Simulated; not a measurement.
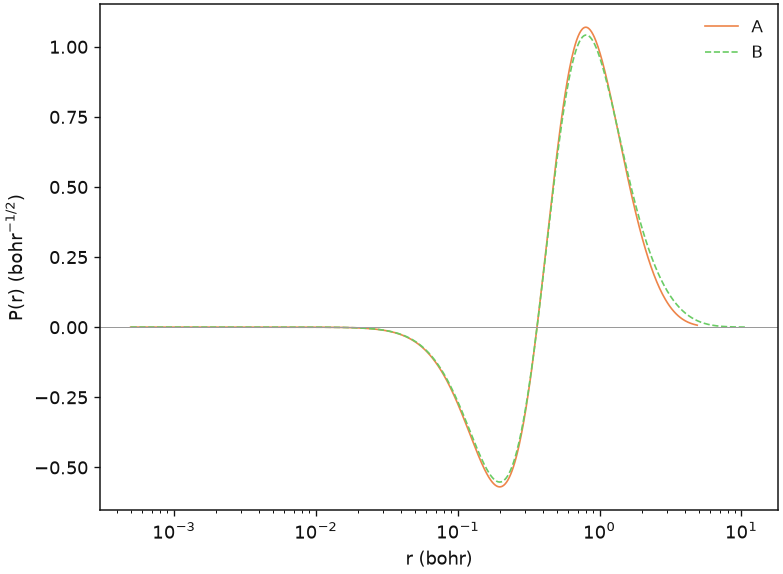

Two charge states of mendelevium were computed: Md³⁺ in [Rn] 5f12 (high spin); Md⁺ in [Rn] 5f13 7s1 (high spin). Computed with the in-house radial solver: scalar-relativistic Kohn-Sham, LDA (Slater exchange, Perdew-Wang correlation), spin-polarised, spherical densities, finite nucleus.

The plot shows P(r) = r R(r) of the 5f up orbital in both runs (large components where relativistic).

Q: Assign A and B.

Answer: A is Md³⁺ in [Rn] 5f12 (high spin) (⟨r⟩ = 1.03 bohr, eigenvalue −36.6 eV); B is Md⁺ in [Rn] 5f13 7s1 (high spin) (⟨r⟩ = 1.09 bohr, eigenvalue −12.8 eV). Fewer electrons screen less, so the orbital shrinks.

Of two timed runs behind this, the shorter took 3.9 s of wall time and the longer 4.4 s, on one thread (processor not recorded).
